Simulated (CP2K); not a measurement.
# Near-edge X-ray absorption of chlorooxirane by TDDFT, part 3 of 3

Aim: the absorption lines of gas-phase chlorooxirane (Cl L₂,₃ and C K edges), atom by atom, and how they depend on functional, basis and the core-level correction.

CP2K 2026.2; core excitations of chlorooxirane by linear-response TDDFT with core-valence separation.

So far. Step 9 (GW2X on another functional, Cl L₂,₃ edge): The lowest line over the strength cut lies at 202.46 eV, against 199.03 eV (PBEh(45%), aug-pc-1). Step 10 (GW2X on another functional, C K edge): Against PBEh(45%) in aug-pc-1, the leading lines move by +4.08 eV (C2, to 288.94) and +4.63 eV (C3, to 288.76). The next line of C2 over the strength cut lies 1.47 eV higher, against 1.35.

## (11) Another basis, Cl L₂,₃ edge

Level of this step: core excitations by linear-response TDDFT with core-valence separation, all-electron GAPW, PBEh(45%), spin-orbit coupling (CP2K).

Changed: basis from aug-pc-1 to pc-2.

run.inp reads:

```
&GLOBAL
  PROJECT mol
  RUN_TYPE ENERGY
  PRINT_LEVEL LOW
  PREFERRED_DIAG_LIBRARY SCALAPACK
&END GLOBAL
&FORCE_EVAL
  &DFT
    BASIS_SET_FILE_NAME EMSL_BASIS_SETS
    POTENTIAL_FILE_NAME POTENTIAL
    AUTO_BASIS RI_XAS MEDIUM
    CHARGE 0
    &MGRID
      CUTOFF 300
      REL_CUTOFF 50
      NGRIDS 5
    &END MGRID
    &QS
      METHOD GAPW
    &END QS
    &POISSON
      PERIODIC NONE
      PSOLVER WAVELET
    &END POISSON
    &SCF
      SCF_GUESS ATOMIC
      EPS_SCF 1.0E-07
      MAX_SCF 60
    &END SCF
    &RELATIVISTIC
      METHOD ZORA
      ZORA_TYPE MP
      TRANSFORMATION ATOM
    &END RELATIVISTIC
    &XC
      &XC_FUNCTIONAL
        &HYB_GGA_XC_PBEH
          _BETA 0.45
        &END HYB_GGA_XC_PBEH
      &END XC_FUNCTIONAL
      &HF
        FRACTION 0.45
        &MEMORY
          MAX_MEMORY 4800
        &END MEMORY
      &END HF
    &END XC
    &XAS_TDP
      &DONOR_STATES
        DEFINE_EXCITED BY_INDEX
        ATOM_LIST 1
        STATE_TYPES 2p
        N_SEARCH 8
        LOCALIZE
      &END DONOR_STATES
      TAMM_DANCOFF T
      N_EXCITED 16
      EXCITATIONS RCS_SINGLET
      EXCITATIONS RCS_TRIPLET
      SOC
      GRID Cl 150 200
      &KERNEL
        RI_REGION 3
        &XC_FUNCTIONAL
          &HYB_GGA_XC_PBEH
            _BETA 0.45
          &END HYB_GGA_XC_PBEH
        &END XC_FUNCTIONAL
        &EXACT_EXCHANGE
          FRACTION 0.45
        &END EXACT_EXCHANGE
      &END KERNEL
    &END XAS_TDP
    &LOCALIZE
    &END LOCALIZE
  &END DFT
  &SUBSYS
    &CELL
      ABC 12 12 12
      PERIODIC NONE
    &END CELL
    &TOPOLOGY
      &CENTER_COORDINATES
      &END CENTER_COORDINATES
    &END TOPOLOGY
    &COORD
      Cl    1.821561   -1.109865   -0.145252
      C     0.638485    0.207248    0.023660
      C    -0.796316   -0.070085   -0.103005
      O    -0.160832    0.210207    1.188658
      H     1.084614    1.159944   -0.265534
      H    -1.474048    0.708684   -0.461515
      H    -1.113464   -1.106133   -0.237012
    &END COORD
    &KIND Cl
      BASIS_SET pc-2
      POTENTIAL ALL
    &END KIND
    &KIND C
      BASIS_SET pc-2
      POTENTIAL ALL
    &END KIND
    &KIND O
      BASIS_SET pc-2
      POTENTIAL ALL
    &END KIND
    &KIND H
      BASIS_SET pc-2
      POTENTIAL ALL
    &END KIND
  &END SUBSYS
&END FORCE_EVAL
```

Run with:

```bash
> OMP_NUM_THREADS=2 cp2k.psmp -i run.inp -o run.out
```

Numbers of over 12 decimals in the logs are rounded to 6 here.

Output:

```text
 [... SCF ...]
 Total energy:                                              -615.278321
 [...]
  # Start of calculations for donor state of type 2p for atom   1 of kind Cl
    The following localized MO(s) have been associated with the donor state(s)
    based on the overlap with the components of a minimal STO basis:
                                             Spin   MO index     overlap(sum)
                                                1          6          1.58947
[...]
1         8      1.000
    Calculations done:
    First singlet XAS excitation energy (eV):                199.788276
    First triplet XAS excitation energy (eV):                199.498363
    First SOC XAS excitation energy (eV):                    198.982553
  !===========================================================================!
  !     End of TDDFPT driven X-rays absorption spectroscopy calculations      !
  !===========================================================================!
 ENERGY| Total FORCE_EVAL ( QS ) energy [hartree]           -615.278321
```

It took 46 s on 2 threads of Arm Neoverse V2, shared host; peak memory 1.5 GiB; 75 s of CPU time.

The lowest line over the strength cut lies at 199.16 eV, against 199.03 eV (PBEh(45%), aug-pc-1).

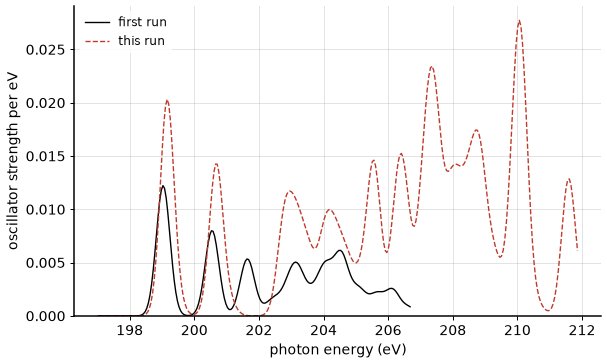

This run beside the first.

## (12) The Cl L₂,₃ edge level by level

| level | exact exchange (%) | Cl1 (eV) |
| --- | --- | --- |
| PBEh(45%) | 45 | 199.0 |
| BHandHLYP | 50 | 200.3 |
| PBEh(45%) + GW2X | 45 | 202.8 |
| BHandHLYP + GW2X | 50 | 202.5 |

First maxima of the broadened partial spectra.

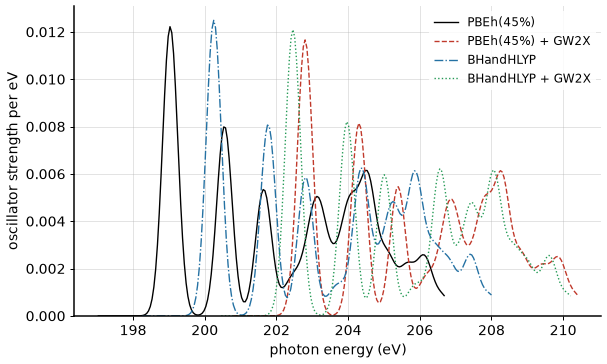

The spectrum at each level.

## (13) The C K edge level by level

| level | exact exchange (%) | C2 (eV) | C3 (eV) |
| --- | --- | --- | --- |
| PBEh(45%) | 45 | 284.86 | 284.13 |
| PBEh(60%) | 60 | 288.69 | 288.02 |
| PBEh(45%) + GW2X | 45 | 290.48 | 290.25 |
| PBEh(60%) + GW2X | 60 | 288.94 | 288.76 |

Leading lines.

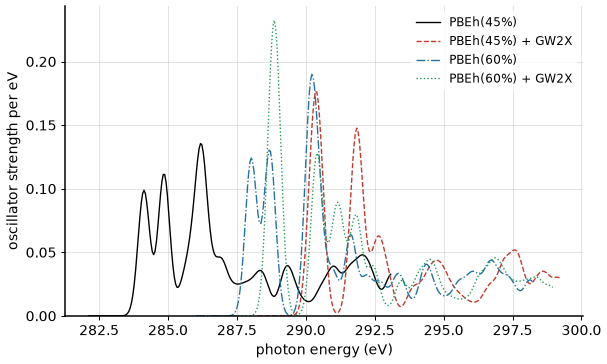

The spectrum at each level.

## (14) Summary of results

| Property | Result |
| --- | --- |
| C 1s ionisation energy, PBEh(45%) + GW2X | C2 294.81 and C3 293.95 eV |
| Cl L₂,₃ edge, leading lines, PBEh(45%) + GW2X | Cl1 202.80 eV |
| C K edge, leading lines, PBEh(45%) + GW2X | C2 290.48 eV and C3 290.25 eV |

In words: With GW2X the ionisation energy of C2 follows the functional less (294.81 and 295.03 eV) than the term value does (4.33 and 6.09 eV). At the C K edge the leading line of C2 moves from 284.9 eV (PBEh(45%)) to 288.7 eV (PBEh(60%)); with GW2X it lies at 290.5 eV (PBEh(45%)) and 288.9 eV (PBEh(60%)). At PBEh(45%) + GW2X the leading lines run from C3 (bonded to C, O and 2 H) to C2 (bonded to C, Cl, O and H) over 0.23 eV. Lines are vertical, at one geometry, with no vibrational structure. GW2X ionisation energies and lines can be off by 1 to 2 eV either way, and a good line position may hide errors that cancel. Rydberg lines, and the discretised continuum above threshold, depend on the basis and the box.

[Banner, clock and machine lines of the logs are left out without a mark of their own.]

[Logs are printed without paths, hosts, clocks, repeated set-up lines and the standing remarks that a program may print on its own settings, such as how far it seeks lower states.]

[Hosts, paths, dates, database ids (printed as entryN), source tags and the programs' standing remarks are cut or masked in the printed files.]
